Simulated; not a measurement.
# 55SiO₂–45BaO (mol %) glass before and after relaxation

A 55SiO₂–45BaO (mol %) glass at 4.00 g/cm³. 107 atoms were melted at 4000 K with the pair potential of Pedone and co-workers (2006) and cooled to 300 K at 100 K/ps. After that the atoms were relaxed with PBE in the fixed cell. The plots compare the cell that the potential left with the relaxed one, as smoothed shares.

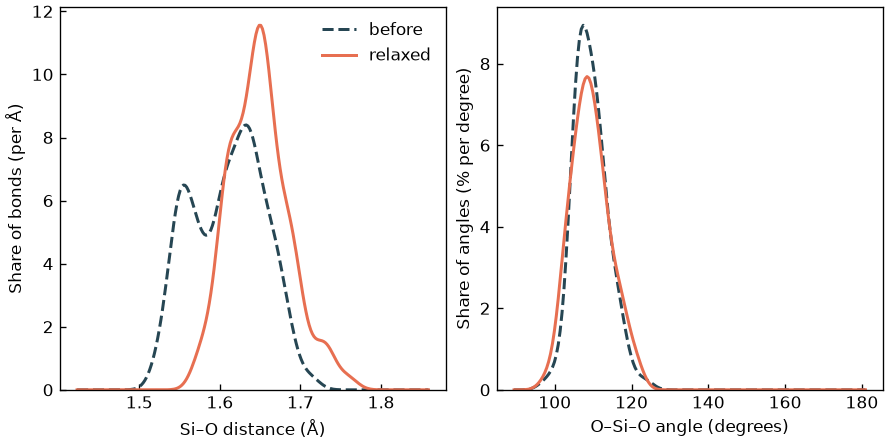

The mean Si–O bond goes from 1.610 to 1.649 Å, and its spread from 0.045 to 0.037 Å. The O–Si–O angles average 109.4° before and 109.3° after, with standard deviations of 4.3° and 5.0°. The relaxation frees 71 meV per atom. No Si atom changes its number of O neighbours.

Values given without a source come from calculations.

Measured cost of the runs behind these results (PBE, Ba19Si23O65, 107 atoms, k-mesh 1×1×1, cutoff 420 eV), all on 4 threads of Arm Neoverse V2, shared host:

| run | wall time |
| --- | --- |
| SCF | 18 s |
| relaxation of atoms | 3 min |
